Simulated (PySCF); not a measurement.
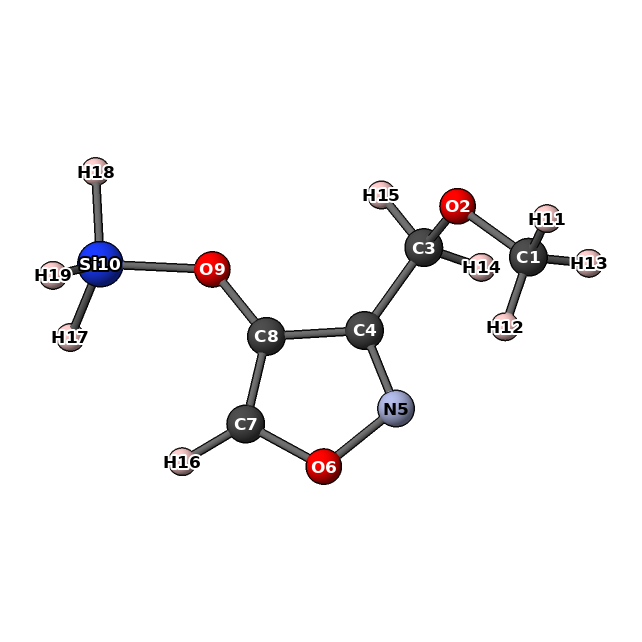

The questions are on Hirshfeld charges. The geometry was computed by an optimisation with GFN2-xTB. No frequency run is at hand to confirm it as a minimum. Properties computed with PBE0/pcSseg-1, gas phase (PySCF 2.14.0).

**Which atom carries the highest charge (most positive or least negative)?**

Si10 (0.40 e).

**And the lowest?**

O9 (−0.19 e).

Give the Hirshfeld charges atom by atom.

```
atom  value (e)
  C1      −0.05
  O2      −0.15
  C3       0.00
  C4       0.02
  N5      −0.10
  O6      −0.03
  C7      −0.01
  C8       0.04
  O9      −0.19
Si10       0.40
 H11       0.05
 H12       0.03
 H13       0.04
 H14       0.04
 H15       0.05
 H16       0.07
 H17      −0.08
 H18      −0.07
 H19      −0.07
```

The geometry is semi-empirical. Around Si such bond lengths and angles can be off by a tenth of an ångström or more and by several degrees, and values that hang on the shape move with them.

Timing: the PBE0/pcSseg-1 NMR shielding run behind this (19 atoms in its input) took 1.7 min on one thread of Arm Neoverse N1, with a peak memory of 1.1 GiB. The host was shared, so the time is rough.
